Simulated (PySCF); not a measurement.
## Si2P2NH9: spin–spin coupling calculation

System: Si2P2NH9.
Method: wB97X-D/3-21G indirect spin-spin coupling, non-relativistic, gas phase (PySCF 2.14.0).

The geometry comes from this level: GFN2-xTB. It belongs to a series of runs on one base structure; here: wB97X-D/3-21G; guess sap. Figures and captions count atoms from 1; the log counts them from 0 in places.

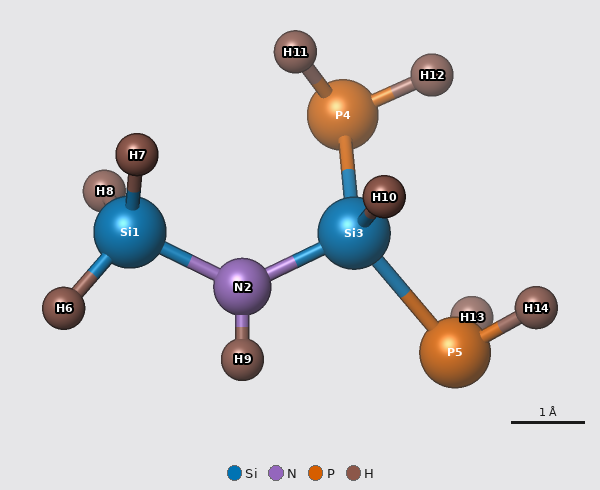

*The input geometry (ball-and-stick view, seen at a tilt; atoms are numbered from 1 in the order of the input).*

Bond lengths as drawn: H–N 1.01 Å, H–P 1.38 to 1.39 Å, H–Si 1.46 to 1.48 Å, N–Si 1.73 to 1.74 Å and P–Si 2.25 Å.

Input file
```
{"job": {"kind": "j", "xc": "wB97X-D", "basis": "3-21G", "scf": {"guess": "sap"}}, "charge": 0, "multiplicity": 1}
Si    -2.382630     0.240132     0.172167
N     -0.966120    -0.590432     0.735191
Si     0.668819    -0.034862     0.745334
P      1.078701     0.975042    -1.227373
P      1.921823    -1.876814     1.073725
H     -3.507097    -0.555826     0.655280
H     -2.353121     1.582768     0.754921
H     -2.364967     0.338060    -1.289178
H     -1.103368    -1.536061     1.051472
H      0.856905     0.872666     1.894547
H      0.383213     2.125579    -0.902225
H      2.288731     1.522383    -0.830995
H      2.489228    -1.876941    -0.186844
H      2.989207    -1.186166     1.611838
```

The first line tells a small driver script what to run in PySCF; the rest is the geometry in Å.

Hardware: 1 CPU thread, shared host.

Run as:
```bash
OMP_NUM_THREADS=1 python <driver script> task.json out
```

Output
```
final grid: 107048 points
cycle   1  E = -1311.1641477107  dE =  2.321e+00  |g| = 2.831e+00  |ddm| = 9.008e+00
cycle   2  E = -1297.6859381924  dE =  1.348e+01  |g| = 6.200e+00  |ddm| = 1.067e+01
cycle   3  E = -1314.0798686567  dE = -1.639e+01  |g| = 1.938e+00  |ddm| = 6.350e+00
cycle   4  E = -1314.7019028909  dE = -6.220e-01  |g| = 8.260e-01  |ddm| = 1.189e+00
cycle   5  E = -1314.9063967449  dE = -2.045e-01  |g| = 3.306e-01  |ddm| = 1.279e+00
cycle   6  E = -1314.9345546944  dE = -2.816e-02  |g| = 4.262e-02  |ddm| = 5.362e-01
cycle   7  E = -1314.9353300089  dE = -7.753e-04  |g| = 9.839e-03  |ddm| = 1.049e-01
cycle   8  E = -1314.9353747008  dE = -4.469e-05  |g| = 4.014e-03  |ddm| = 3.004e-02
cycle   9  E = -1314.9353806715  dE = -5.971e-06  |g| = 9.152e-04  |ddm| = 8.847e-03
cycle  10  E = -1314.9353811007  dE = -4.292e-07  |g| = 1.806e-04  |ddm| = 2.797e-03
cycle  11  E = -1314.9353811179  dE = -1.721e-08  |g| = 4.450e-05  |ddm| = 5.416e-04
cycle  12  E = -1314.9353811193  dE = -1.357e-09  |g| = 1.038e-05  |ddm| = 1.714e-04
cycle  13  E = -1314.9353811194  dE = -1.016e-10  |g| = 2.975e-06  |ddm| = 4.887e-05
converged SCF energy = -1314.9353811194

Indirect spin-spin couplings (Hz)
  i      j    bonds     total        FC       PSO       DSO        SD
  0 Si   1 N    1     11.135    12.154    -1.382     0.046     0.316
  0 Si   2 Si   2      1.127     1.195     0.026    -0.012    -0.083
  0 Si   3 P    3     -2.197    -2.084    -0.120    -0.007     0.013
  0 Si   4 P    3     -4.813    -4.717    -0.016     0.060    -0.140
  0 Si   5 H    1   -110.812  -111.198     0.893    -0.286    -0.221
  0 Si   6 H    1   -107.906  -108.261     0.893    -0.312    -0.228
  0 Si   7 H    1   -111.868  -112.250     0.947    -0.310    -0.256
  0 Si   8 H    2      1.144     0.447     0.472     0.262    -0.038
  0 Si   9 H    3      0.338     0.299    -0.062     0.087     0.014
  0 Si  10 H    4     -0.308    -0.217    -0.010    -0.137     0.056
  0 Si  11 H    4     -0.394    -0.562    -0.055     0.209     0.014
  0 Si  13 H    4     -0.302    -0.417    -0.066     0.201    -0.019
  1 N    2 Si   1     10.820    12.386    -1.840     0.060     0.214
  1 N    3 P    2     -7.609    -7.331    -0.043    -0.002    -0.233
  1 N    4 P    2    -10.186    -9.918    -0.085    -0.006    -0.178
  1 N    5 H    2     -0.760    -0.811    -0.008     0.038     0.021
  1 N    6 H    2     -2.818    -2.821    -0.045     0.041     0.006
  1 N    7 H    2     -2.105    -2.089    -0.081     0.061     0.004
  1 N    8 H    1    -54.121   -51.082    -2.375    -0.582    -0.082
  1 N    9 H    2     -3.581    -3.586    -0.036     0.037     0.004
  1 N   10 H    3      0.248     0.302    -0.043    -0.017     0.007
  1 N   11 H    3     -2.705    -2.848    -0.007     0.144     0.005
  1 N   12 H    3     -0.300    -0.349    -0.010     0.059     0.000
  1 N   13 H    3     -2.326    -2.453    -0.010     0.132     0.005
  2 Si   3 P    1     13.710    16.346     5.203    -0.110    -7.728
  2 Si   4 P    1      4.546     7.740     5.084    -0.106    -8.171
  2 Si   5 H    3     -5.450    -5.540    -0.090     0.247    -0.067
  2 Si   6 H    3     -0.345    -0.305    -0.026    -0.040     0.025
  2 Si   7 H    3      0.391     0.373    -0.044     0.051     0.011
  2 Si   8 H    2      1.332     0.621     0.597     0.163    -0.049
  2 Si   9 H    1   -117.727  -117.899     0.957    -0.489    -0.296
  2 Si  10 H    2      5.060     5.027     0.139    -0.079    -0.026
  2 Si  11 H    2      3.098     3.002     0.190    -0.069    -0.026
  2 Si  12 H    2      4.974     4.812     0.242    -0.063    -0.018
  2 Si  13 H    2      3.738     3.601     0.216    -0.067    -0.012
  3 P    4 P    2     -8.342    -6.654    -2.230    -0.045     0.587
  3 P    6 H    4      0.504     0.612    -0.050     0.033    -0.092
  3 P    7 H    4      1.216     0.782     0.275     0.279    -0.119
  3 P    8 H    3      1.115     1.376     0.185    -0.539     0.093
  3 P    9 H    2     -4.236    -2.991    -0.740    -0.260    -0.244
  3 P   10 H    1    116.247   109.890     5.439     0.705     0.213
  3 P   11 H    1    118.654   112.373     5.445     0.670     0.167
  3 P   12 H    3      4.433     4.141     0.166     0.314    -0.188
  3 P   13 H    3     -0.679    -0.441    -0.041    -0.103    -0.094
  4 P    5 H    4      0.668     0.816     0.088    -0.233    -0.003
  4 P    6 H    4     -0.323    -0.110     0.048    -0.320     0.058
  4 P    7 H    4     -0.490    -0.272     0.034    -0.231    -0.021
  4 P    8 H    3      2.466     2.160     0.170     0.327    -0.191
  4 P    9 H    2      7.704     8.521    -0.445    -0.203    -0.170
  4 P   10 H    3     -1.097    -0.345    -0.290    -0.498     0.037
  4 P   11 H    3     -0.999    -0.356    -0.413    -0.034    -0.197
  4 P   12 H    1    124.088   118.132     5.145     0.669     0.143
  4 P   13 H    1    126.265   119.913     5.463     0.644     0.245
  5 H    6 H    2      0.235     2.172     0.152    -2.088         -
  5 H    7 H    2      3.556     5.444     0.157    -2.045         -
  5 H    8 H    3      4.071     3.633    -0.155     0.594         -
  5 H    9 H    4     -0.913    -0.142     0.170    -0.941         -
  5 H   10 H    5     -0.516     0.299     0.132    -0.947         -
  5 H   11 H    5     -0.996     0.043     0.195    -1.234         -
  5 H   12 H    5     -0.661    -0.068     0.142    -0.735         -
  5 H   13 H    5     -0.636     0.097     0.164    -0.896         -
  6 H    7 H    2      7.456     9.070     0.130    -1.744         -
  6 H    8 H    3      2.047     3.875     0.559    -2.387         -
  6 H    9 H    4      0.827     0.242    -0.129     0.715         -
  6 H   10 H    5      1.341     0.153    -0.239     1.428         -
  6 H   11 H    5     -0.386     0.099     0.088    -0.574         -
  6 H   12 H    5     -0.683     0.004     0.159    -0.846         -
  6 H   13 H    5     -0.473     0.079     0.129    -0.681         -
  7 H    8 H    3     -1.284     0.009     0.425    -1.718         -
  7 H    9 H    4     -0.331     0.534     0.181    -1.046         -
  7 H   10 H    5      1.245     0.386    -0.179     1.038         -
  7 H   11 H    5     -0.542     0.370     0.147    -1.059         -
  7 H   13 H    5     -0.786    -0.046     0.157    -0.897         -
  8 H    9 H    3     -0.927     0.236     0.399    -1.562         -
  8 H   10 H    4     -1.420    -0.296     0.431    -1.555         -
  8 H   11 H    4     -0.921     0.433     0.335    -1.689         -
  8 H   12 H    4     -0.642    -0.142     0.059    -0.559         -
  8 H   13 H    4     -1.292    -0.193     0.161    -1.261         -
  9 H   10 H    3      2.085     1.651    -0.109     0.543         -
  9 H   11 H    3      0.834     0.514    -0.082     0.402         -
  9 H   12 H    3      1.522     2.916     0.165    -1.560         -
  9 H   13 H    3      3.235     2.610    -0.142     0.767         -
 10 H   11 H    2    -10.805   -10.592     0.223    -0.435         -
 10 H   12 H    4     -0.774     0.240     0.151    -1.164         -
 10 H   13 H    4     -1.098    -0.360     0.113    -0.851         -
 11 H   12 H    4      0.476    -0.156    -0.136     0.767         -
 11 H   13 H    4      0.761     0.138    -0.136     0.760         -
 12 H   13 H    2    -11.190   -10.968     0.215    -0.437         -
```

Results in brief

```csv
quantity,value
outcome,converged
total energy,−1314.935381 hartree
HOMO,−8.65 eV
LUMO,1.78 eV
dipole moment,1.17 D
wall time,40 s
peak memory,0.7 GiB
```

Notes

Settings noted for this run: wB97X-D/3-21G; guess sap.

Hardware: one thread of Arm Neoverse N1. The machine was shared with other jobs.
